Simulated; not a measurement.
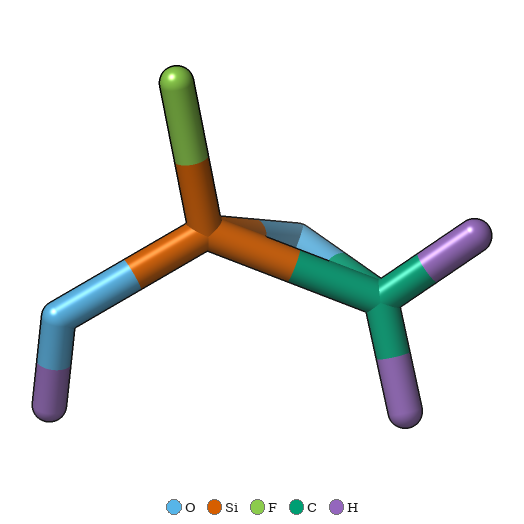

The picture shows a molecular structure as a stick model. Every bond is drawn as one stick, whatever its order.

**Count the atoms of each element.**

CH₃FO₂Si, 8 atoms: 1 carbon, 3 hydrogen, 1 fluorine, 2 oxygen and 1 silicon.

**Does it have rings?**

Independent rings (smallest set): 1 of 3 members.

**Name functional groups in it.**

Among them: Si–O bond.

The parts below concern this one geometry. Atoms keep their numbers from picture to picture. The geometry was computed by an optimisation with PBE0-D4/def2-TZVP.

Symmetry

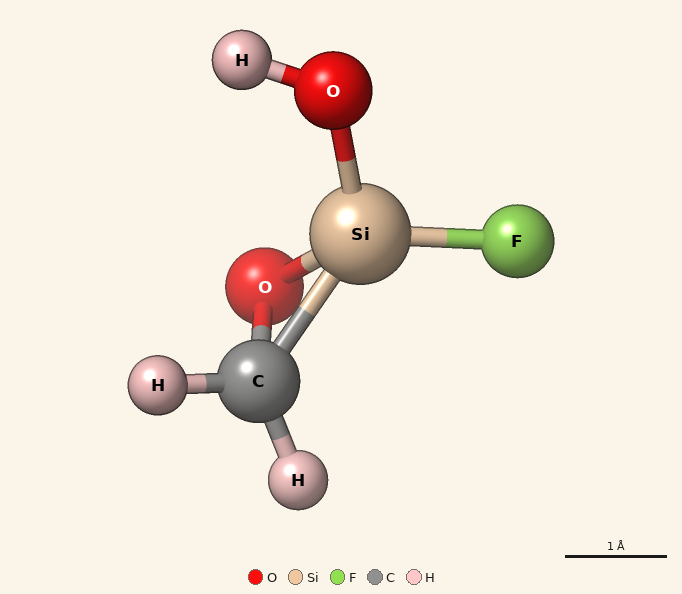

Atoms fade into the background with distance from the viewer. Masses are those of the most abundant isotopes; constants are for the rigid equilibrium geometry.

**What kind of rotor is it, and what are its rotational constants in GHz?**

An asymmetric top (C1): A = 6.29, B = 4.11, C = 3.03 GHz. Ray's parameter κ is −0.34, nearer the prolate limit.

Charges

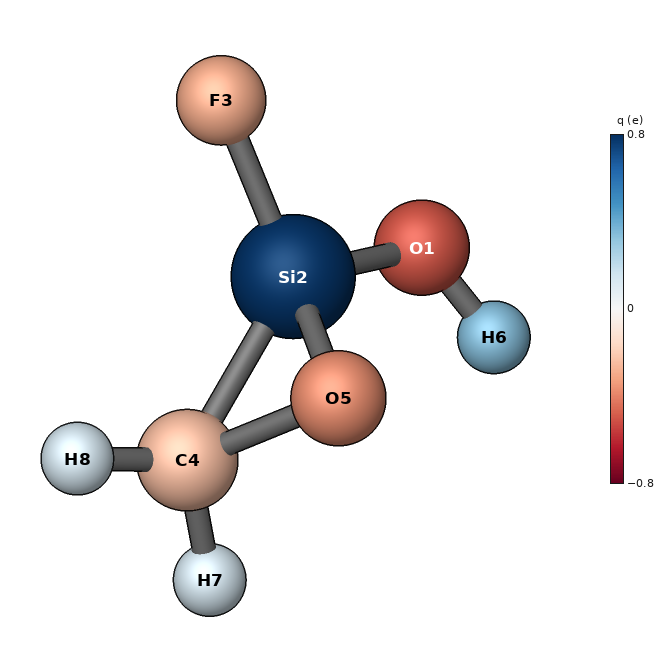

Atoms are coloured by their Mulliken charges. Properties computed with RKS PBE0-D4/def2-TZVP.

List the Mulliken charges.

| atom | value (e) |
| --- | --- |
| O1 | −0.50 |
| Si2 | 0.78 |
| F3 | −0.29 |
| C4 | −0.24 |
| O5 | −0.36 |
| H6 | 0.34 |
| H7 | 0.13 |
| H8 | 0.14 |

Vibrations

Harmonic vibrations computed with RKS PBE0-D4/def2-TZVP at a stationary point of the same level.

**How many vibrational modes are there, and where do they lie?**

18 modes: 195, 258, 307, 335, 348, 641, 744, 785, 819, 858, 1016, 1084, 1113, 1160, 1464, 3109, 3186, 3921 cm⁻¹.

Electronic properties

Method: RKS B3LYP-D4/def2-TZVPP.

**Give the dipole moment at this level.**

2.41 D.

**Estimate the LUMO energy (Kohn–Sham orbital).**

−0.34 eV.

**Give the HOMO energy (Kohn–Sham orbital) at this level.**

−7.77 eV.

**Give the dispersion correction at this level.**

−24.3 kJ/mol.

Mulliken values depend strongly on the basis set and can even reverse the polarity of a bond.

Wall time of the runs with 8 atoms in the input: B3LYP-D4/def2-TZVPP single point, 5.5 s; PBE0-D4/def2-TZVP relaxation, 34 s; PBE0-D4/def2-TZVP vibrational analysis, 2.4 min. They ran on 2 threads of Arm Neoverse V1. Launch command: `dft run in.yaml --threads 2 --pin off --events-out ev --progress --plain --max-ram 4352MiB`. The times give a sense of scale, and aren't a controlled comparison. The hosts were shared with other jobs. The program was a development build.
